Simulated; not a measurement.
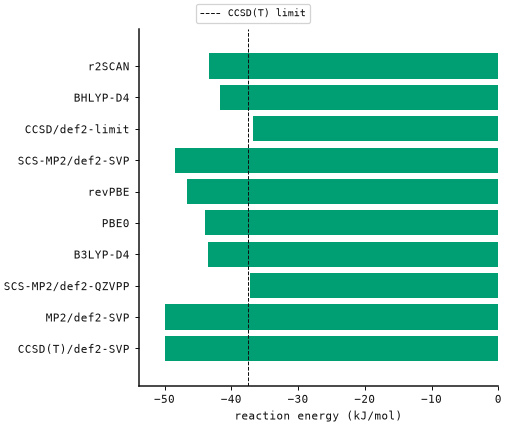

Electronic reaction energy of SiHSClF₂ (F[Si](F)(S)Cl) + BGeH₅O (O[BH][GeH3]) → GeSiH₃ClF₂ (F[Si](F)(Cl)[GeH3]) + BH₃SO (OBS) (SMILES in brackets) at several levels (functionals in def2-TZVPP unless a basis is named), isolated molecules at PBE0-D4 triple-zeta geometries, minima by their frequencies, no zero-point or thermal terms. The line is frozen-core CCSD(T) at the basis limit (MP2 extrapolated from triple and quadruple zeta, plus CCSD(T) less MP2 in a smaller set). No dispersion term is added to r2SCAN, revPBE and PBE0. The distance of SCS-MP2/def2-SVP, SCS-MP2/def2-QZVPP, MP2/def2-SVP and CCSD(T)/def2-SVP to the limit includes basis error.

Q: What range do the values span, the line included?

A: From −49.9 kJ/mol (CCSD(T)/def2-SVP) to −36.7 kJ/mol (CCSD/def2-limit).

Q: Give the values.

A:
```csv
level,kJ/mol,less CCSD(T) limit
r2SCAN,−43.3,−5.8
BHLYP-D4,−41.6,−4.1
CCSD/def2-limit,−36.7,0.8
SCS-MP2/def2-SVP,−48.4,−10.9
revPBE,−46.7,−9.2
PBE0,−44.0,−6.5
B3LYP-D4,−43.6,−6.1
SCS-MP2/def2-QZVPP,−37.2,0.3
MP2/def2-SVP,−49.9,−12.4
CCSD(T)/def2-SVP,−49.9,−12.4
CCSD(T) limit,−37.5,0.0
```

Caveats: no scalar relativity up to krypton; outer-core shells are correlated without core-valence functions, which makes the correlated values less sure.
